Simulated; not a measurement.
# Pd(111) / 4 layers Ru(0001) / Pd(111): conductance against the set of pseudopotentials, part 2 of 2

Wanted: the least effort in the set of pseudopotentials that serves for the transmission of Pd(111) / 4 layers Ru(0001) / Pd(111).

unnamed code; plane-wave DFT, PBE, JTH PAW files; ballistic transport by layer matching (Landauer), zero bias (the session's first sound run).

So far, junction conductance per cell (G₀): step 2 (rung 1, PBE JTH) 0.541; step 3 (PBE norm-conserving, cutoff 1142.88 eV) 0.538; step 4 (PBE norm-conserving, cutoff 1142.88 eV, other accuracy preset) 0.538. Also lead conductance per cell (G₀): step 2 1.32; step 3 1.33; step 4 1.33.

### Step 5. Rung 4, cutoff 660 eV

This rung of a ladder sets the set of pseudopotentials to dft, with a cutoff of 660 eV.

This step: plane-wave DFT, PBE, PAW files; ballistic transport by layer matching (Landauer), zero bias.

Contents of input.yaml:

```yaml
crystal:
  lattice:
    - [2.7505039575, 0.0, 0.0]
    - [-1.3752519787, 2.3820063004, 0.0]
    - [0.0, 0.0, 30.7454579997]
  atoms:
    - { symbol: Pd, position: [0.0, 0.0, 0.036522095] }
    - { symbol: Pd, position: [0.3333333333, 0.6666666667, 0.1095662851] }
    - { symbol: Pd, position: [0.6666666667, 0.3333333333, 0.1826104751] }
    - { symbol: Pd, position: [0.0, 0.0, 0.2556546652] }
    - { symbol: Ru, position: [0.3333333333, 0.6666666667, 0.3258715226] }
    - { symbol: Ru, position: [0.6666666667, 0.3333333333, 0.3932610475] }
    - { symbol: Ru, position: [0.3333333333, 0.6666666667, 0.4606505724] }
    - { symbol: Ru, position: [0.6666666667, 0.3333333333, 0.5280400973] }
    - { symbol: Pd, position: [0.0, 0.0, 0.5982569548] }
    - { symbol: Pd, position: [0.3333333333, 0.6666666667, 0.6713011448] }
    - { symbol: Pd, position: [0.6666666667, 0.3333333333, 0.7443453348] }
    - { symbol: Pd, position: [0.0, 0.0, 0.8173895249] }
    - { symbol: Pd, position: [0.3333333333, 0.6666666667, 0.8904337149] }
    - { symbol: Pd, position: [0.6666666667, 0.3333333333, 0.963477905] }
kpoints:
  mp_grid: { grid: [13, 13, 1] }
hamiltonian:
  xc: pbe
  pseudopotentials: { kind: paw, source: dft }
scf:
  occupations: { method: fermi_dirac, width: 0.1 }
output:
  transmission:
    leads: [[0, 1]]
    kmesh: [20, 20]
    e_range: [-0.27, 0.27]
    de: 0.036
```

The run is started by

```sh
$ dft run input.yaml --threads 4 --pin off --max-ram 8192MiB --backend cpu --events-out ev --progress --plain --runs-dir out
```

Numbers of over 12 decimals in the logs are rounded to 6 here.

Log:

```text
[...]
Crystal: 14 atoms, lattice volume = 201.436 Å³
Basis set: ecut = 660 eV, 7713 PW (Γ)
Bands: 147, of which v1, the nominal top of the filled ones, is band 122 counted from 1 (121 counted from 0)
Symmetry: 12 space group operations
[...]
k-points: 21 of 169
[...]
--- Transmission ---
  basis      : 85 plane waves across, 69 finite elements along
  points     : 44, standing for a mesh of 20 x 20
[...]
filled         : 45.7 meV over the level at which it is neutral
    channels       : 1.292500e0 a spin
[...]
slowest decay  : 0.1746 /Å at (0.3500, 0.3000)
  junction   : crystal 0 to crystal 0, -2.25 to 26.25 Å
    transmission   : 5.334922e-1 a spin
[...]
resistance     : 9.3335e-4 Ω µm² beyond half of each lead's own
[key lines of the parts left out:]
SCF converged after 11 iterations
Free energy (F): -93260.762128 eV
Fermi energy:    20.419586 eV
```

Elapsed: 2.6 min, on 4 threads of Intel Xeon Platinum 8488C (Sapphire Rapids), shared host; peak memory 2 GiB; 6.8 min of CPU time.

Numbers from this step:

- free energy: -93260.7621 eV
- energy at zero smearing: -93260.4204 eV
- Fermi energy: 20.42 eV
- estimated errors of the lead's conductance: 0, 5, 15.2 % (band edges, k-mesh, distance from neutral)
- lead conductance per cell: 1.326 G₀
- junction conductance per cell: 0.5382 G₀
- estimated errors of the junction's conductance: 0.1, 0, 11.5, 8.5, 4.9 % (energy step, band edges, k-mesh, leads' steps, distance from neutral)
- area resistance that the stack adds (contact term taken off, spin by spin): 0.9334 fΩ m²

Per spin. Transmission, zone mean against energy, zero at the Fermi level:

```csv
energy (eV),"transmission, zone mean"
-0.270,0.778
-0.234,0.760
-0.198,0.773
-0.162,0.712
-0.126,0.700
-0.090,0.615
-0.054,0.544
-0.018,0.528
0.018,0.533
0.054,0.512
0.090,0.526
0.126,0.503
0.162,0.481
0.198,0.398
0.234,0.349
0.270,0.286
```

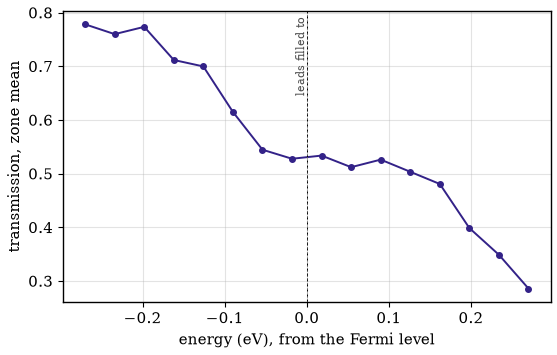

Transmission, zone mean against energy.

The conductance of the junction is 6.4e14 S/m², 0.033 % over the 6.4e14 S/m² of the last finished run, within the error estimates, leads' steps apart, of 12 and 12 %.

### Step 6. The ladder

Times are for 4 threads of Intel Xeon Platinum 8488C (Sapphire Rapids), shared host. The series side by side:

```csv
no.,rung,conductance of the junction (S/m²),"area resistance that the stack adds (contact term taken off, spin by spin) (fΩ m²)",time,memory (GiB)
1,jth,6.40e14,0.9212,19 min,6.1
2,nc-default,6.36e14,0.9356,6.1 min,3.1
3,nc-standard,6.36e14,0.9336,5.8 min,3.0
4,dft,6.36e14,0.9334,2.6 min,2.0
```

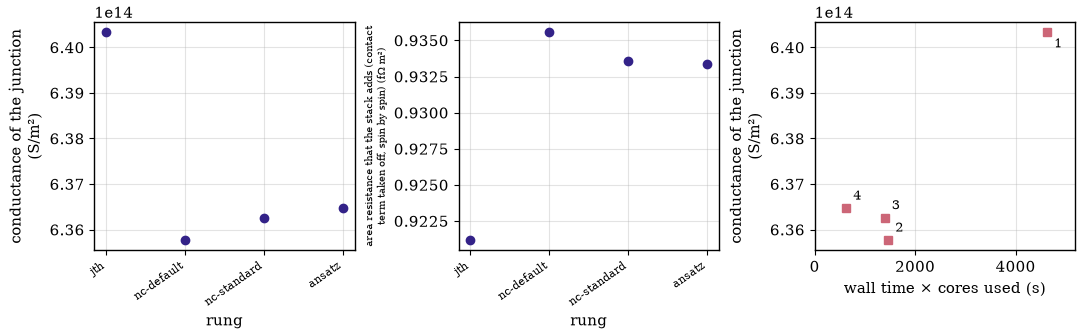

The series as plots; the last panel sets the first result against cost, with the runs numbered as in the table.

The runs together. The transmission, zone mean by energy, zero at the Fermi level:

```csv
energy (eV),jth,nc-default,nc-standard,dft
-0.270,0.797,0.785,0.783,0.778
-0.234,0.766,0.760,0.759,0.760
-0.198,0.780,0.772,0.772,0.773
-0.162,0.718,0.712,0.712,0.712
-0.126,0.706,0.700,0.699,0.700
-0.090,0.636,0.615,0.615,0.615
-0.054,0.546,0.545,0.544,0.544
-0.018,0.531,0.527,0.528,0.528
0.018,0.538,0.533,0.533,0.533
0.054,0.521,0.511,0.511,0.512
0.090,0.525,0.525,0.526,0.526
0.126,0.504,0.503,0.502,0.503
0.162,0.488,0.479,0.478,0.481
0.198,0.401,0.396,0.395,0.398
0.234,0.347,0.349,0.348,0.349
0.270,0.288,0.286,0.286,0.286
```

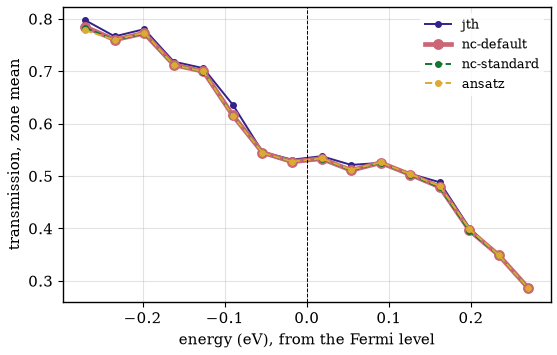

Transmission, zone mean, plotted against energy.

### Step 7. Results

```
conductance, set of pseudopotentials jth         : 0.6403×10¹⁵ S/m²
conductance, set of pseudopotentials nc-default  : 0.6358×10¹⁵ S/m²
conductance, set of pseudopotentials nc-standard : 0.6363×10¹⁵ S/m²
conductance, set of pseudopotentials dft      : 0.6365×10¹⁵ S/m²
```

In words: Over the ladder the conductance spans 0.72 %. The choices span 0.72 % in the conductance and a factor of 7.4 in time; none of them is the reference. The program's error estimate for the conductance, leads' steps apart, is near 12 %. The program's estimate of the error from the leads' steps alone runs to 59 %, although the steps are small; only longer leads would test it. Ru(0001) is stretched by 1.7 % in plane to fit Pd(111), at its own atomic volume.

[Logs are printed without paths, hosts, clocks, repeated set-up lines and the standing remarks that a program may print on its own settings, such as how far it seeks lower states.]

[Hosts, paths, dates, database ids (printed as entryN), source tags and the programs' standing remarks are cut or masked in the printed files.]
